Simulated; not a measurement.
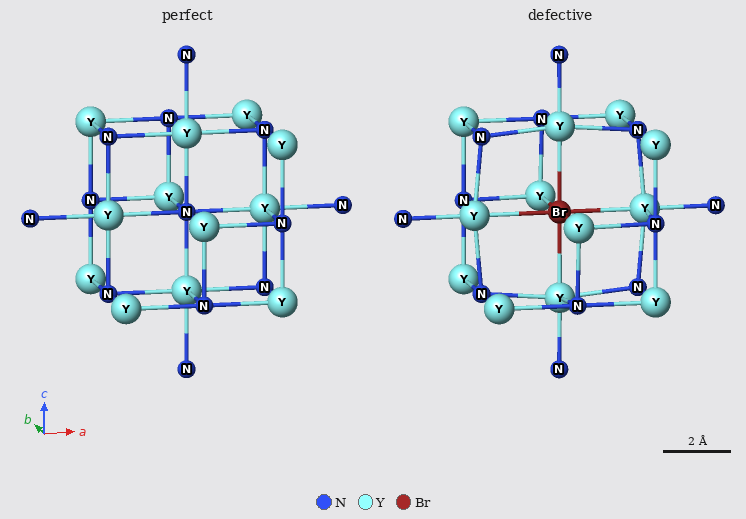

Left: perfect YN. Right: the same region with one point defect, after relaxing the atoms in a supercell of 64 sites. The picture is a ball-and-stick view of the atoms within 5.4 Å of one point, in a slice 5.0 Å thick across the line of sight, seen slightly off an axis.

These are results of DFT, PBEsol, PAW, plane waves, not measurements. Set-up: plane-wave cutoff 420 eV; k-point mesh 1 × 1 × 1; mesh shifted by (0.25, 0.25, 0.25); collinear spin. Fermi-Dirac smearing of 0.01 eV. A uniform background neutralises the charged cell. The axes drawn are those of the host's conventional cell.

> What kind of defect was made?

A nitrogen atom is replaced by bromine.

The charge state of the cell is +1.

> What does the relaxation do around it?

In the host the N atom has 6 Y at 2.43 Å; the Br atom ends with 6 Y at 2.64 to 2.65 Å. Of the host's atoms, a yttrium atom moves furthest from its site, by 0.22 Å. The cell's net moment is 0.85 μB.

Limits of the set-up: the cell is charged, on a uniform background, and energies carry no finite-size correction.

Run time: the PBEsol relaxation behind this (64 atoms in its input) needed 12 s (wall time) on one NVIDIA GB300 GPU, with 8 threads of Arm Neoverse V2. Command: `dft run in.yaml --threads 8 --pin off --max-ram 118750MiB --runs-dir r --events-out ev --progress --plain --backend cuda --devices 0,`. The machine was shared, and the program was a development build.
